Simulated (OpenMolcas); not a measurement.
## Single-point calculation, with input and output: CH₅Al

- system: CH₅Al
- method: SOS-MP2/def2-SVP, RHF (OpenMolcas 26.06)

The run did not end well. The geometry comes from this level: PBE0-D4/def2-TZVP.

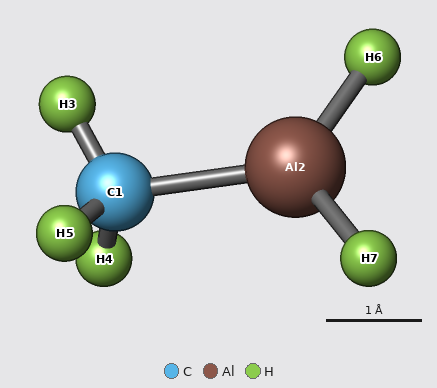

**Figure 1.** The structure as given in the input (ball-and-stick view, seen at a tilt; atoms are numbered from 1 in the order of the input). Sticks mark near contacts. Bond lengths as drawn: Al–C 1.95 Å, Al–H 1.59 Å and C–H 1.09 to 1.10 Å.

What the run reported

| quantity | value |
| --- | --- |
| outcome | not converged |
| basis functions | 57 |
| hardware | 1 thread of Arm Neoverse V1, 24 GiB of memory available, shared host |
| wall time | 1.6 s |
| peak memory | 0.22 GiB |

What went wrong

Some settings of this run were drawn to be unusual or wrong (iter set to 2 (from default)). The run did not converge. Its last values are not results.

Input
```
&GATEWAY
 Coord
 input.xyz
 Basis
 def2-SVP
 Group
 NoSym
 RICD
 aCD

&SEWARD

&SCF
 Iterations
 2
 PrOrbitals
 1 1

&MBPT2
 SOSMP2
 Frozen
 6
```

File input.xyz
```
7

C     -0.448500    -0.695600    -0.355500
Al     0.562900     0.778300     0.424700
H     -1.063100    -1.219600     0.380800
H     -1.134400    -0.306400    -1.118200
H      0.193400    -1.425500    -0.855600
H      0.016000     1.549300     1.703400
H      1.934800     1.251600    -0.225400
```

Launched with:
```bash
export MOLCAS_MEM=1860
pymolcas job.inp > job.log
```

The program's output
```
--- Start Module: gateway ---

                                              &GATEWAY

                       available to each process: 1.9 GB of memory, 1 thread

++    Symmetry information:
      ---------------------

                    Character Table for C1

                             E
                    a        1  x, y, xy, Rz, z, xz, Ry, yz, Rx, I
--

++    Basis set information:
      ----------------------

      Basis set label: C.DEF2-SVP.........

      Electronic valence basis set:
      ------------------
      Associated Effective Charge   6.000000 au
      Associated Actual Charge      6.000000 au
      Nuclear Model: Point charge

      Shell  nPrim  nBasis  Cartesian Spherical Contaminant
         s       7       3        X
         p       4       2        X
         d       1       1                 X

      Basis set label: AL.DEF2-SVP.........

      Electronic valence basis set:
      ------------------
      Associated Effective Charge  13.000000 au
      Associated Actual Charge     13.000000 au
      Nuclear Model: Point charge

      Shell  nPrim  nBasis  Cartesian Spherical Contaminant
         s      10       4        X
         p       7       3        X
         d       1       1                 X

      Basis set label: H.DEF2-SVP.........

      Electronic valence basis set:
      ------------------
      Associated Effective Charge   1.000000 au
      Associated Actual Charge      1.000000 au
      Nuclear Model: Point charge

      Shell  nPrim  nBasis  Cartesian Spherical Contaminant
         s       4       2        X
         p       1       1        X
--

++    Molecular structure info:
      -------------------------

                    ************************************************
                    **** Cartesian Coordinates / bohr, angstrom ****
                    ************************************************

     Center  Label                x              y              z                     x              y              z
        1      C1              -0.847542      -1.314493      -0.671798             -0.448500      -0.695600      -0.355500
        2      AL2              1.063727       1.470774       0.802567              0.562900       0.778300       0.424700
        3      H3              -2.008968      -2.304710       0.719608             -1.063100      -1.219600       0.380800
        4      H4              -2.143705      -0.579012      -2.113092             -1.134400      -0.306400      -1.118200
        5      H5               0.365473      -2.693805      -1.616850              0.193400      -1.425500      -0.855600
        6      H6               0.030236       2.927753       3.218959              0.016000       1.549300       1.703400
        7      H7               3.656242       2.365181      -0.425944              1.934800       1.251600      -0.225400

                    ***************************************
                    *    InterNuclear Distances / bohr    *
                    ***************************************

               1 C1            2 AL2           3 H3            4 H4            5 H5            6 H6
    1 C1       0.000000
    2 AL2      3.685704        0.000000
    3 H3       2.065296        4.868533        0.000000
    4 H4       2.073234        4.794821        3.319695        0.000000
    5 H5       2.065679        4.866708        3.353863        3.318822        0.000000
    6 H6       5.822812        3.004970        6.146851        6.741972        7.422893        0.000000
    7 H7       5.821041        3.005052        7.430665        6.719682        6.151484        5.172014

               7 H7
    7 H7       0.000000

                    *******************************************
                    *    InterNuclear Distances / angstrom    *
                    *******************************************

               1 C1            2 AL2           3 H3            4 H4            5 H5            6 H6
    1 C1       0.000000
    2 AL2      1.950391        0.000000
    3 H3       1.092908        2.576317        0.000000
    4 H4       1.097108        2.537310        1.756707        0.000000
    5 H5       1.093110        2.575351        1.774788        1.756245        0.000000
    6 H6       3.081299        1.590162        3.252773        3.567698        3.928026        0.000000
    7 H7       3.080362        1.590205        3.932138        3.555903        3.255225        2.736912

               7 H7
    7 H7       0.000000

                    **************************************
                    *    Valence Bond Angles / degree    *
                    **************************************
                          Atom centers                 Phi
                      3 H3       1 C1       4 H4       106.67
                      3 H3       1 C1       5 H5       108.56
                      4 H4       1 C1       5 H5       106.62
--

            Nuclear Potential Energy             50.61845171 au

--- Stop Module: gateway /rc=_RC_ALL_IS_WELL_ ---

--- Start Module: seward ---

                                              &SEWARD

                       available to each process: 1.9 GB of memory, 1 thread

               SEWARD will generate:
                  Multipole Moment integrals up to order  2
                  Kinetic Energy integrals
                  Nuclear Attraction integrals (point charge)
                  One-Electron Hamiltonian integrals
                  Velocity integrals
                  Orbital angular momentum around (  0.4186   0.5366   0.3038 )
                  Velocity quadrupole around (  0.4186   0.5366   0.3038 )
                  RI decomposed two-electron repulsion integrals stored Cholesky style
                   - aCD auxiliary basis
                   - CD Threshold:   1.00E-04

                   Integrals are discarded if absolute value <: 1.00E-14
                   Integral cutoff threshold is set to       <: 1.00E-16

            Nuclear Potential Energy             50.61845171 au

      Basis set specifications :
      Symmetry species         a
      Basis functions           57

--- Stop Module: seward /rc=_RC_ALL_IS_WELL_ ---

--- Start Module: scf ---

                                                &SCF

                       available to each process: 1.9 GB of memory, 1 thread

++    Input section:
      --------------

      Header of the integral files:

      Cartesian coordinates in angstrom:
      -----------------------------------------------------
      No.  Label        X            Y            Z
      -----------------------------------------------------
       1   C1        -0.44850000  -0.69560000  -0.35550000
       2   AL2        0.56290000   0.77830000   0.42470000
       3   H3        -1.06310000  -1.21960000   0.38080000
       4   H4        -1.13440000  -0.30640000  -1.11820000
       5   H5         0.19340000  -1.42550000  -0.85560000
       6   H6         0.01600000   1.54930000   1.70340000
       7   H7         1.93480000   1.25160000  -0.22540000
      -----------------------------------------------------
      Nuclear repulsion energy =   50.61845171
--

++    Orbital specifications:
      -----------------------

      Symmetry species               1
                                     a
      Frozen orbitals                0
      Occupied orbitals             12
      Secondary orbitals            45
      Deleted orbitals               0
      Total number of orbitals      57
      Number of basis functions     57
--

      Molecular charge                           0.000

++    Optimization specifications:
      ----------------------------

      SCF Algorithm: LK-RI/DF
      LK screening threshold:                     4.50E-02
      Local-Exchange (LK) algorithm.
       - the density matrix is decomposed
      The actual AO density is used
      Number of density matrices in core                 2
      Maximum number of NDDO SCF iterations              2
      Maximum number of HF SCF iterations                2
      Threshold for SCF energy change             1.00E-09
      Threshold for density matrix                1.00E-04
      Threshold for Fock matrix                   1.50E-04
      Threshold for linear dependence             1.00E-09
      Threshold at which DIIS is turned on        1.50E-01
      Maximum depth in the DIIS procedure                5
      Maximum depth in the BFGS Hessian update          30
      Threshold at which QNR/C2DIIS is turned on  7.50E-02
      Threshold for Norm(delta) (QNR/C2DIIS)      1.00E-03
      All orbitals punched on: SCFORB
--

      Input vectors read from INPORB
      Orbital file label: *Guess orbitals

++ Convergence information
                                   SCF        iterations: Energy and convergence statistics

Iter     Tot. SCF        One-elec.       Two-elec.     Energy      Max Dij or  Max Fij      DNorm      TNorm      AccCon     Time
         Energy          Energy          Energy        Change      Delta Norm                                                in Sec.
   1  -282.406405754  -488.981860911   155.957003443   0.00E+00    1.72E-01*   9.80E-02*    5.97E+00   8.14E+01   None         0.
   2  -282.567370629  -491.516551647   158.330729303  -1.61E-01*   3.80E-02*   2.25E-02*    6.03E+00   8.20E+01   EDIIS        0.

       No convergence after   1 Iterations

--

 *****************************************************************************************************************************
 *                                             SCF/KS-DFT Program, Final results                                             *
 *                                                       Final Results                                                       *
 *****************************************************************************************************************************

::    Total SCF energy                               -282.5673706288
      One-electron energy                            -491.5165516469
      Two-electron energy                             158.3307293034
      Nuclear repulsion energy                         50.6184517146
      Kinetic energy (interpolated)                   282.3185608384
      Virial theorem                                    1.0008813087
      Total spin, S(S+1)                                0.0000000000
      Total spin, S                                     0.0000000000
      Max non-diagonal density matrix element           0.0379855358
      Max non-diagonal Fock matrix element              0.0225151998

      All orbitals with orbital energies smaller than  E(LUMO)+0.5 are printed

++    Molecular orbitals:
      -------------------

      Title: SCF orbitals

      Molecular orbitals for symmetry species 1: a

          Orbital            1         2         3         4         5         6         7         8         9        10
          Energy          -58.4410  -11.1620   -4.8826   -3.2019   -3.1982   -3.1975   -0.8987   -0.5492   -0.5370   -0.5311
          Occ. No.          2.0000    2.0000    2.0000    2.0000    2.0000    2.0000    2.0000    2.0000    2.0000    2.0000

          Orbital           11        12        13        14        15        16        17        18        19        20
          Energy           -0.4218   -0.4097    0.0527    0.1314    0.1655    0.2094    0.2467    0.2632    0.2637    0.2664
          Occ. No.          2.0000    2.0000    0.0000    0.0000    0.0000    0.0000    0.0000    0.0000    0.0000    0.0000

          Orbital           21        22        23
          Energy            0.4439    0.4890    0.5305
          Occ. No.          0.0000    0.0000    0.0000

--

++    Molecular charges:
      ------------------

      Mulliken charges per centre and basis function type
      ---------------------------------------------------

                C1      AL2     H3      H4      H5      H6      H7
      1s       1.9885  1.9995  0.7318  0.7279  0.7316  0.7175  0.7175
      2s       0.7974  1.9919  0.0000  0.0000  0.0000  0.0000  0.0000
      2px      0.6757  1.9805  0.0000  0.0000  0.0000  0.0000  0.0000
      2pz      0.6624  1.9797  0.0000  0.0000  0.0000  0.0000  0.0000
      2py      0.7006  1.9792  0.0000  0.0000  0.0000  0.0000  0.0000
      3s       0.0000  0.8318  0.0000  0.0000  0.0000  0.0000  0.0000
      3px      0.0000  0.2879  0.0000  0.0000  0.0000  0.0000  0.0000
      3pz      0.0000  0.2538  0.0000  0.0000  0.0000  0.0000  0.0000
      3py      0.0000  0.2343  0.0000  0.0000  0.0000  0.0000  0.0000
      *s       0.3771  0.0872  0.1832  0.1912  0.1834  0.5362  0.5361
      *px      0.4188  0.1505  0.0085  0.0098  0.0099  0.0009  0.0046
      *pz      0.4046  0.1401  0.0110  0.0107  0.0070  0.0040  0.0012
      *py      0.4546  0.0821  0.0079  0.0078  0.0105  0.0016  0.0007
      *d2+     0.0004  0.0272  0.0000  0.0000  0.0000  0.0000  0.0000
      *d1+     0.0072  0.0333  0.0000  0.0000  0.0000  0.0000  0.0000
      *d0      0.0008  0.0214  0.0000  0.0000  0.0000  0.0000  0.0000
      *d1-     0.0050  0.0340  0.0000  0.0000  0.0000  0.0000  0.0000
      *d2-     0.0053  0.0347  0.0000  0.0000  0.0000  0.0000  0.0000
      Total    6.4984 12.1491  0.9424  0.9474  0.9424  1.2602  1.2601

      N-E     -0.4984  0.8509  0.0576  0.0526  0.0576 -0.2602 -0.2601

      Total electronic charge=   24.000000

      Total            charge=   -0.000000
--

++    Molecular properties:
      ---------------------

      Charge (e):
                      =   -0.0000
      Dipole Moment (debye):
      Origin of the operator (angstrom)=    0.2215    0.2840    0.1608
                   X= -2.7765E-01               Y= -4.2787E-01               Z= -2.1043E-01           Total=  5.5176E-01
      Quadrupole Moment (debye*angstrom):
      Origin of the operator (angstrom)=    0.2215    0.2840    0.1608
                  XX= -2.3881E+01              XY= -2.4618E+00              XZ=  2.1710E+00              YY= -2.2862E+01
                  YZ= -2.8825E+00              ZZ= -2.3075E+01
      In traceless form (debye*angstrom)
                  XX= -9.1242E-01              XY= -3.6927E+00              XZ=  3.2565E+00              YY=  6.1633E-01
                  YZ= -4.3238E+00              ZZ=  2.9609E-01
--

--- Stop Module: scf /rc=_RC_NOT_CONVERGED_ ---

.#######################.
.# Convergence problem #.
.#######################.

    Timing: Wall=1.41 User=1.16 System=0.24
```
